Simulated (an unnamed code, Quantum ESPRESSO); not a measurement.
# Mode couplings of AlAu in the L11 ordering in a second program, part 5 of 6

Each step names its level of theory.

So far, highest frequency, solved or plainly interpolated (cm⁻¹): step 4 (phonons and couplings with ph.x: Methfessel–Paxton smearing …) 304; step 6 (cutoff 408.171 eV) 304. The relaxed cell has a = 3.162, c = 12.045 Å (conventional setting).

The structure was built from a prototype and need not be the compound's stable phase.

## Step 7: Coupling and resistivity: Methfessel–Paxton smearing of 0.2 eV

The cheapest meshes give a first estimate and the cost of a run.

This step: DFT PBE, scalar-relativistic, plane waves, PAW (unnamed code).

The input, input.yaml:

```yaml
crystal:
  lattice:
    - [3.8088469619, 1.5727054072, 1.5727054072]
    - [1.5727054072, 3.8088469619, 1.5727054072]
    - [1.5727054072, 1.5727054072, 3.8088469619]
  atoms:
    - { symbol: Al, position: [0.0, 0.0, 0.0] }
    - { symbol: Au, position: [0.5, 0.5, 0.5] }
kpoints:
  mp_grid: { grid: [6, 6, 6] }
hamiltonian:
  xc: pbe
scf:
  occupations: { method: methfessel_paxton, width: 0.2 }
output:
  eigenvalues: true
phonons:
  method: dfpt
  qmesh: [2, 2, 2]
  temperatures: { t_max: 1000, t_step: 50 }
  qpath:
    path:
      - [[0.0, 0.0, 0.0], [0.5, 0.5, 0.5], [0.79886853, 0.20113147, 0.5]]
      - [[0.5, -0.20113147, 0.20113147], [0.5, 0.0, 0.0], [0.0, 0.0, 0.0], [0.35056573, -0.35056573, 0.0]]
      - [[0.64943427, 0.0, 0.35056573], [0.5, 0.0, 0.5], [0.0, 0.0, 0.0]]
    npoints: 10
  electrical_resistivity:
    mesh: [12, 12, 12]
    temperatures: [20.0, 50.0, 77.0, 100.0, 150.0, 200.0, 300.0, 400.0, 600.0, 800.0]
  electron_occupations: "off"
```

Run with:

```
$ dft run input.yaml --threads 4 --pin off --max-ram 8192MiB --backend cpu --events-out ev --progress --plain --runs-dir out
```

Numbers of over 12 decimals in the logs are rounded to 6 here.

The log of the run:

```text
[...]
Crystal: 2 atoms, lattice volume = 34.774 Å³
Basis set: ecut = 420 eV, 673 PW (Γ), exchange–correlation on 60×60×60 points (8 copies of the dense FFT grid, shifted against one another)
Bands: 15, of which v1, the nominal top of the filled ones, is band 11 counted from 1 (10 counted from 0)
Symmetry: 12 space group operations
k-points: 32 of 216
[...]
SCF iter   1: F=—  HF=-13687.435874 eV  |F-HF|=—  |Δ(HF+E_count)|=         —  Δρ=3.45e-3  dr2=7.97e-3  ethr=1.77e-3  ⟨swp⟩=4.3  Hψ=2181  notcnv=0
[...]
SCF iter   9: F=-13687.434115 eV  HF=-13687.434115 eV  |F-HF|=9.09e-12  |Δ(HF+E_count)|=  5.46e-12  S|Δr|=    0.00e0  Δρ=2.95e-8  dr2=2.61e-13  ethr=1.00e-12  ⟨swp⟩=5.1  Hψ=1791  notcnv=0
SCF 1 converged in 9 iterations: F = -13687.434115 eV  dr2 = 2.61e-13
[...]
iter 1 solved again at ethr=6.97e-9 eV; its pass at ethr=3.10e-3 eV (dr2=1.53e-6 eV) is discarded
SCF iter   1: F=—  HF=-13687.434115 eV  |F-HF|=—  |Δ(HF+E_count)|=         —  Δρ=1.82e-7  dr2=7.57e-12  ethr=6.97e-9  ⟨swp⟩=3.7  Hψ=3688  notcnv=0
eigensolver tolerance schedule: the retry pair's looser diagonalisation over-reported the residual by 202587.98 of it (diagonalisation noise at 0.84 of the residual, at the tolerance the schedule requests for it); recorded, not acted on — ethr = c·dr2/N_el stays at c = 1.0e-1
[...]
SCF iter   2: F=-13687.434115 eV  HF=-13687.434115 eV  |F-HF|=1.82e-12  |Δ(HF+E_count)|=   1.82e-8  S|Δr|=    0.00e0  Δρ=7.94e-8  dr2=1.02e-12  ethr=1.00e-12  ⟨swp⟩=5.8  Hψ=1963  notcnv=0
SCF 2 converged in 2 iterations: F = -13687.434115 eV  dr2 = 1.02e-12
phonons: the bands overlap, so this run is a metal and interpolates without the dipole-dipole term. If the crystal is really an insulator or semiconductor, its LO-TO splitting is missing
NSCF: frozen V_eff on 32 k-points
[...]
DFPT response loops at q = (0, 0, 0) (fractional): preconditioner auto → Kerker (q_TF=auto, 2.528 Å⁻¹) (partly filled bands, converged f_vac=0.000); β = 1.00, the filter's whole step (`scf.mixing.beta` (0.50) is not read by the response loops under this deck's `scf.mixing.preconditioner`; to damp them name `kerker` or `kerker_dos`, under which they read `scf.mixing.beta`, and type it under 1.00, their step now; both keys bind the ground state too); Broyden in place of MSR1
[...]
SCF iter   1: F=—  HF=-13687.435874 eV  |F-HF|=—  |Δ(HF+E_count)|=         —  Δρ=3.45e-3  dr2=7.97e-3  ethr=1.77e-3  ⟨swp⟩=4.3  Hψ=2181  notcnv=0
[...]
SCF iter   9: F=-13687.434115 eV  HF=-13687.434115 eV  |F-HF|=5.46e-12  |Δ(HF+E_count)|=  5.46e-12  S|Δr|=    0.00e0  Δρ=2.99e-8  dr2=2.72e-13  ethr=1.00e-12  ⟨swp⟩=2.0  Hψ=940  notcnv=0
SCF 3 converged in 9 iterations: F = -13687.434115 eV  dr2 = 2.72e-13
[...]
SCF converged after 9 iterations
Stability not checked: this state was not tested for a lower state beside it, because cold or Methfessel-Paxton smearing, or corrected tetrahedra, fill the levels in a way that the test cannot read (fill_not_monotonic; see scf.lower_state_search)
Free energy (F): -13687.434115 eV
[...]
Internal energy: -13687.433913 eV  (E = F + TS)
E sigma→0 (E₀):  -13687.434065 eV
Entropy (-TS):   -0.000203 eV (-0.101 meV/atom)
Fermi energy:    13.728711 eV
[...]
--- Band table (eV; the first three rows and the last of 32) ---
  k-point 0: bands = [... 7 lower, 9.0638, 9.6227, 9.6227, 12.9401, 16.9096, 22.3890, 22.3890, 25.6717]
  k-point 1: bands = [... 7 lower, 9.0884, 9.3628, 9.5586, 13.7349, 17.4476, 19.3098, 21.7721, 23.3015]
  k-point 2: bands = [... 7 lower, 9.2476, 9.2483, 10.2567, 14.0130, 16.0291, 19.3337, 20.8297, 21.2300]
  k-point 31: bands = [... 7 lower, 9.0267, 9.0267, 9.7374, 9.7374, 22.4279, 23.3509, 23.3509, 23.9734]
--- Phonons (Γ-DFPT): 2 representative perturbations + reference (Σ response iterations 8) ---
  ASR residual: 5.531e-6 → 0.000e0 eV/Å²; symmetrization residual: 3.343e-7 eV/Å²
  ASR residual per site (eV/Å²): 5.53e-6 3.07e-6
  Γ frequencies (cm⁻¹): 0.00 0.00 0.00 141.16 141.16 233.17
--- Phonons (arbitrary-q DFPT): 4 irreducible q on the 2×2×2 mesh ---
  q = [0.0000, 0.0000, 0.0000] (star 1, of the zone-centre solve; hermiticity 2.44e-7, symmetrization 2.88e-12): -0.00 -0.00 0.00 141.16 141.16 233.17
  q = [0.0000, 0.0000, -0.5000] (star 3, 4 solved perturbations in 360 linear systems a pass and spin channel, the states on 112 of 216 k-point pairs; hermiticity 9.30e-9, symmetrization 2.38e-13): 59.18 67.73 97.56 159.49 214.84 260.93
[...]
q = [-0.5000, -0.5000, -0.5000] (star 1, 2 solved perturbations on 68 of 216 k-point pairs; hermiticity 2.73e-12, symmetrization 1.50e-12): 49.90 49.90 88.76 152.03 152.03 274.76
  sum rule: each row above includes the acoustic sum rule's correction from the zone centre's row sums; it moved no ω² by more than (0.37 cm⁻¹)²
  mesh force constants: q→R imaginary residual 3.78e-17; ASR residual 5.531e-6 → 0.000e0 eV/Å²; symmetrization residual 2.665e-15 eV/Å²
  interpolated dispersion: 73 rows × 6 modes
  density of states and harmonic sums: on the 24×24×24 q-mesh, interpolated from the force constants of a 2×2×2 supercell (no non-analytic term)
  largest difference from the sums on the solved wave vectors: F 8.76e-2 eV, S 1.20e-4 and C_V 3.23e-5 eV/K
  zero-point energy: 0.049008 eV/cell   skipped modes (ω ≤ 0): 3   left out of the sums: 3.62e-5 of the cell's modes: C_V's classical limit lies that fraction below 3 k_B per atom; for a crystal, a wire or a layer, F and S can be off by more, and a phonons.interpolated_qmesh denser along its periods is the remedy for the sampling
--- Electrical resistivity: potentials and phonons of a 2×2×2 supercell ---
  scattering by harmonic phonons alone, with no dipole-dipole term; scattering by other electrons, impurities, surfaces and spin disorder is left out, and so is spin–orbit coupling
  the resistivity is that of a variational response, whose dependence on the energy is improved iteratively
  at the Fermi level of each mesh (of a tensor a third of its trace):
           mesh   spin    states/(eV spin)  plasma energy (eV)         λ      λ_tr    ħω_log (meV)
       12×12×12                     0.3578              8.6239    0.5668    0.5704          10.864
          6×6×6                     0.3307              8.0723    0.5304    0.5534          10.944
          3×3×3                     1.0432              6.7009    1.0836    1.5529           9.049
  resistivity on the deck's mesh, µΩ·cm:
     T (K)       trace/3  mesh converged            xx            yy            zz    lowest order   relaxation time
     20.00     9.9722e-2              no     9.9722e-2     9.9722e-2     9.9722e-2       1.4118e-1         1.0094e-1
     50.00     8.3037e-1              no     8.3037e-1     8.3037e-1     8.3037e-1       9.0371e-1         7.7362e-1
     77.00      1.6559e0              no      1.6559e0      1.6559e0      1.6559e0        1.7474e0          1.5670e0
    100.00      2.4169e0              no      2.4169e0      2.4169e0      2.4169e0        2.5142e0          2.3191e0
    150.00      4.0889e0              no      4.0889e0      4.0889e0      4.0889e0        4.1933e0          3.9903e0
    200.00      5.7240e0              no      5.7240e0      5.7240e0      5.7240e0        5.8426e0          5.6255e0
    300.00      8.9101e0              no      8.9101e0      8.9101e0      8.9101e0        9.0721e0          8.8022e0
    400.00      1.2047e1              no      1.2047e1      1.2047e1      1.2047e1        1.2259e1          1.1922e1
    600.00      1.8290e1              no      1.8290e1      1.8290e1      1.8290e1        1.8608e1          1.8122e1
    800.00      2.4559e1              no      2.4559e1      2.4559e1      2.4559e1        2.4986e1          2.4340e1
  mean free path at 20 K (of a tensor a third of its trace): 1016 nm by what each carries, 812 by the Fermi surface alone
[...]
Hall coefficient in a weak field at 800 K (a third of the trace): (none: it, or that of a finer mesh, parts from a neighbouring mesh's by over half of the finer one's) (as a tensor it moves by 58.5 % between the two finest meshes); by each state's relaxation time: -8.091e-11 m³/C; by a constant relaxation time: -6.437e-11 m³/C
  the resistivity times a path that all electrons share, by the Fermi surface of the deck's mesh alone (a third of the trace): 7.955e-16 Ω·m²
  not converged in the mesh (λ; λ_tr; the resistivity at 20 K by 23.26 %; the resistivity at 50 K by 26.13 %; the resistivity at 77 K by 25.35 %; the resistivity at 100 K by 24.94 %; the resistivity at 150 K by 24.61 %; the resistivity at 200 K by 24.54 %; the resistivity at 300 K by 24.54 %; the resistivity at 400 K by 24.55 %; the resistivity at 600 K by 24.64 %; the resistivity at 800 K by 24.84 %): between neighb [...]
  vibrations of 8 cells: unjudged by the run; compare a larger repeat
  the changes of the potential over all sites missed a rigid shift's by 0.00 % (the site terms' by 0.02 %)
  between the force constants' wavevectors the phonons are obtained by Fourier interpolation alone: phonons.electron_occupations is off
```

It took 44 s on 4 threads of Arm Neoverse V2, shared host; peak memory 0.65 GiB.

Numbers from this step:

| Quantity | Value |
| --- | --- |
| zero point energy | 0.04901 eV/cell |
| share of imaginary modes in the plain interpolation between solved wavevectors | 0 |
| highest frequency, solved or plainly interpolated | 274.8 cm⁻¹ |
| Debye temperature (second moment) | 284 K |
| resistivity at 300 K | 8.91 μΩ cm, mean of the axes |
| coupling constant λ | 0.5668 |
| density of states at the Fermi level | 0.3578 states/eV a spin and cell |
| log mean phonon energy ħω_log | 10.86 meV |
| transport coupling constant λ_tr | 0.5704, 0.5704, 0.5704 (xx, yy, zz) |
| Drude plasma energy | 8.624, 8.624, 8.624 eV (xx, yy, zz) |
| resistivity times mean free path | 7.955, 7.955, 7.955 × 10⁻¹⁶ Ω m² (xx, yy, zz) |
| second-moment phonon energy ħω₂ | 16.68 meV, from the broadened α²F curve |
| coupling λ by branch | 0.148, 0.128, 0.0647, 0.0497, 0.141, 0.0356 (branches by rank of frequency) |

Solved on the 2×2×2 mesh alone; all other wavevectors are interpolated. The phonon branches at the labelled points (cm⁻¹):

```
     point  branch 1  branch 2  branch 3  branch 4  branch 5  branch 6
         Γ         0         0         0       141       141       233
         T        50        50        89       152       152       275
        H2        55        58        79       184       206       250
jump to H0        55        58        79       184       206       250
         L        59        68        98       160       215       261
         Γ         0         0         0       141       141       233
        S0        53        63        78       188       203       250
jump to S2        53        63        78       188       203       250
         F        44        50        58       156       220       244
         Γ         0         0         0       141       141       233
```

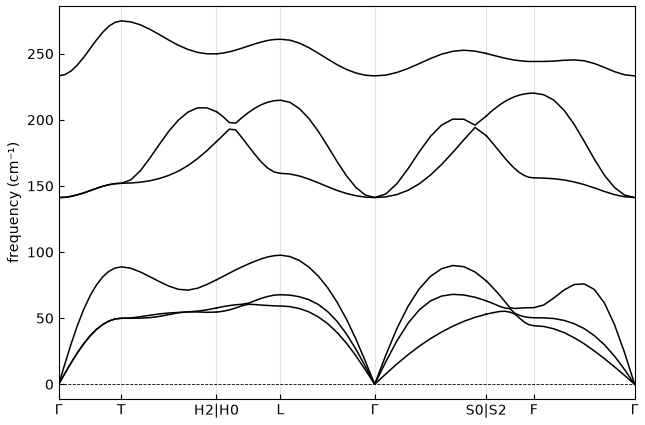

Phonon branches along the path.

The Eliashberg function α²F has structure finer than the step of the table below, so its rows give means over 2 meV, whole bins alone (the curve runs from 0.133 to 33.9 meV). Peaks (meV: height): α²F 7.1: 0.403, 25.7: 0.577, 31.3: 0.293; α²F tr 7.1: 0.469, 19.6: 0.241, 25.7: 0.476, 31.3: 0.255.

Table of Eliashberg function α²F by phonon energy; means over each step:

```
phonon energy (meV)      α²F   α²F tr
                  2  0.00740  0.00481
                  4   0.0440   0.0438
                  6    0.225    0.264
                  8    0.200    0.221
                 10   0.0823   0.0985
                 12   0.0109   0.0124
                 14        0        0
                 16        0        0
                 18   0.0339   0.0318
                 20    0.183    0.176
                 22    0.172    0.144
                 24    0.234    0.193
                 26    0.478    0.387
                 28   0.0161   0.0129
                 30   0.0864   0.0821
                 32    0.178    0.142
```

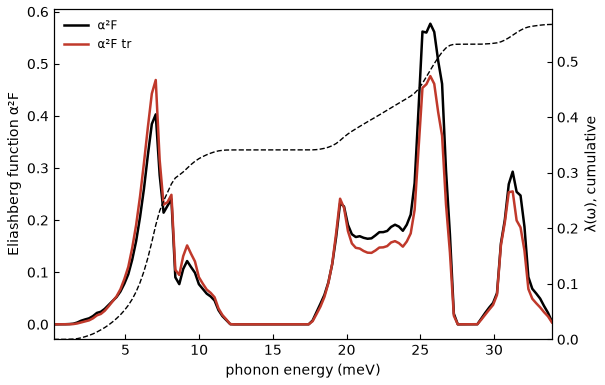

Eliashberg function α²F against phonon energy. The dashed line is the running λ.

Phonon-limited, linearised Boltzmann equation on a 12x12x12 mesh. Resistivity, along x against temperature:

```
temperature (K)  resistivity, along x (μΩ cm)
             20                        0.0997
             50                         0.830
             77                          1.66
            100                          2.42
            150                          4.09
            200                          5.72
            300                          8.91
            400                          12.1
            600                          18.3
            800                          24.6
```

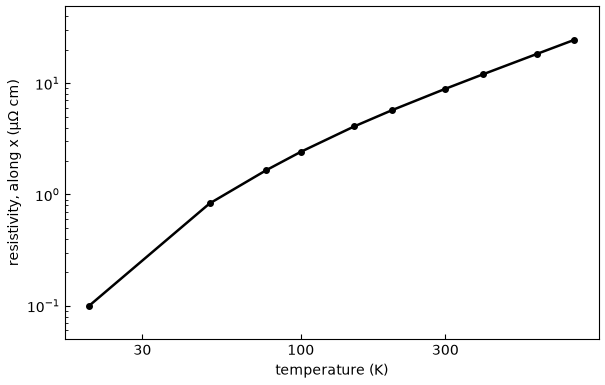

Resistivity, along x against temperature.

The crystal's axes do not lie along x, y and z, so these columns mix them; the principal values at 300 K are 7.38, 9.68 and 9.68 μΩ cm. Resistivity, by row:

```
T (K)  ρ_xx (μΩ cm)     ρ_yy     ρ_zz  ρ by Ziman's lowest order, mean  ρ by relaxation times, mean  within 2 % of the coarser mesh
   20       0.09972  0.09972  0.09972                           0.1412                       0.1009                              no
   50        0.8304   0.8304   0.8304                           0.9037                       0.7736                              no
   77         1.656    1.656    1.656                            1.747                        1.567                              no
  100         2.417    2.417    2.417                            2.514                        2.319                              no
  150         4.089    4.089    4.089                            4.193                         3.99                              no
  200         5.724    5.724    5.724                            5.843                        5.625                              no
  300          8.91     8.91     8.91                            9.072                        8.802                              no
  400         12.05    12.05    12.05                            12.26                        11.92                              no
  600         18.29    18.29    18.29                            18.61                        18.12                              no
  800         24.56    24.56    24.56                            24.99                        24.34                              no
```

[end of part 5 of 6]

[Logs are printed without paths, hosts, clocks, repeated set-up lines and the standing remarks that a program may print on its own settings, such as how far it seeks lower states.]

[Hosts, paths, dates, database ids (printed as entryN), source tags and the programs' standing remarks are cut or masked in the printed files.]

[This study's Quantum ESPRESSO runs used version 7.5.]
